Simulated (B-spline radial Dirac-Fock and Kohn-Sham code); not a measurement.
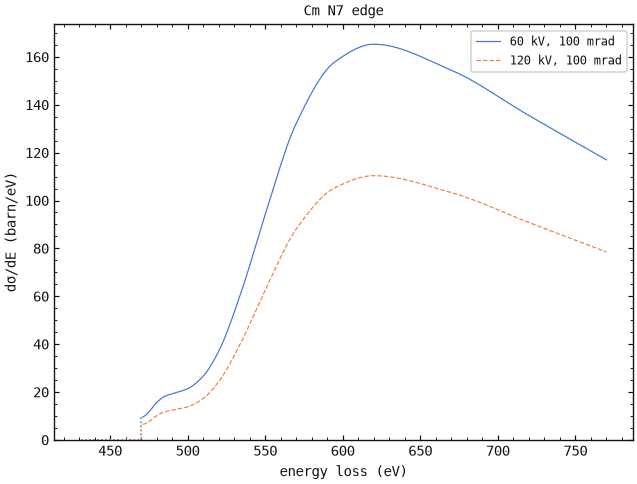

Figure. Energy-differential cross section of an inner-shell edge in electron energy loss, for the beam voltage and collection angle in the key. System: the curium atom, N7 (4f7/2) edge at 470.0 eV. The calculation used the first Born approximation on oscillator strengths in a Dirac–Hartree–Slater potential with a Latter tail, continuum alone (no white lines or fine structure) (a radial B-spline solver).

The spectrum shows a delayed maximum about 150 eV above the edge: 9.6 b/eV just above threshold, 170 b/eV at most and 120 b/eV 300 eV higher, for 60 kV, 100 mrad. Integrated over the first 100 eV that is 5240 b. For 120 kV, 100 mrad the peak is 110 b/eV.
